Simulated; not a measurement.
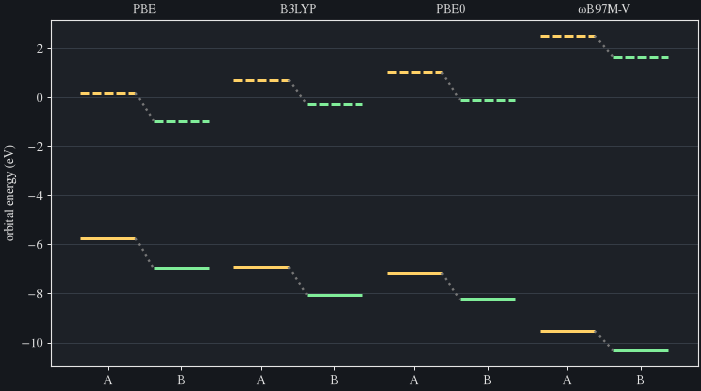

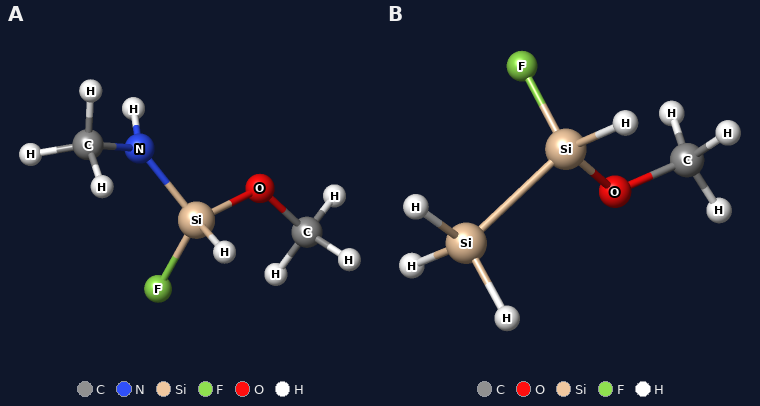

One change: A, C₂H₈FNOSi (SMILES CN[Si@@H](F)OC), becomes B, CH₇FOSi₂ (SMILES CO[Si@@H](F)[SiH3]). CH₄N (bound through N) on Si is replaced by SiH₃. HOMO (solid) and LUMO (dashed) computed in def2-TZVPP at PBE0-D4/def2-TZVP geometries, both minima by their frequencies, gas phase. Empty levels above zero depend strongly on the basis.

**What does the change do to HOMO and LUMO?**

PBE: the HOMO falls by 1.24 eV, the LUMO falls by 1.13 eV, and the separation goes from 5.92 to 6.03 eV. B3LYP: the HOMO falls by 1.13 eV, the LUMO falls by 0.99 eV, and the separation goes from 7.63 to 7.77 eV. PBE0: the HOMO falls by 1.08 eV, the LUMO falls by 1.12 eV, and the separation goes from 8.18 to 8.14 eV. ωB97M-V: the HOMO falls by 0.79 eV, the LUMO falls by 0.85 eV, and the separation goes from 12.04 to 11.98 eV.

**Do the functionals agree on the effect?**

They agree on the direction for both levels; the HOMO shift lies between −1.24 and −0.79 eV and the LUMO shift between −1.13 and −0.85 eV, while the separations themselves differ by up to 6.1 eV between functionals.

Caveats: one conformer of each flexible molecule.
